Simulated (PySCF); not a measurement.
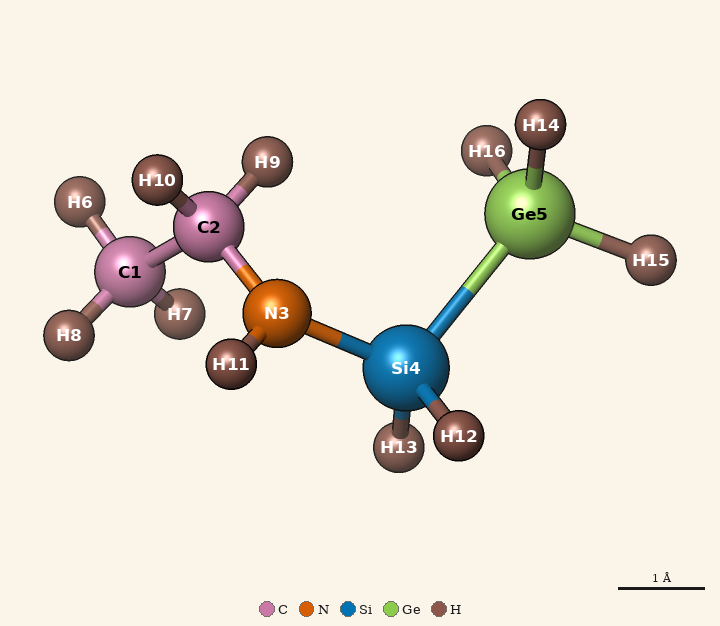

Numbered structure. Computed geometry: PBE0-D3(BJ)/def2-SVP optimisation. No frequency run is at hand to confirm it as a minimum.

Give the bond lengths.

```csv
bond,length (Å)
C1–C2,1.523
C1–H6,1.102
C1–H7,1.102
C1–H8,1.102
C2–N3,1.447
C2–H9,1.105
C2–H10,1.104
N3–Si4,1.733
N3–H11,1.015
Si4–Ge5,2.385
Si4–H12,1.495
Si4–H13,1.506
Ge5–H14,1.541
Ge5–H15,1.542
Ge5–H16,1.543
```

Timing: the PBE0-D3(BJ)/def2-SVP geometry optimisation behind this (16 atoms in its input) took 2 min (wall time) on one thread (processor not recorded).
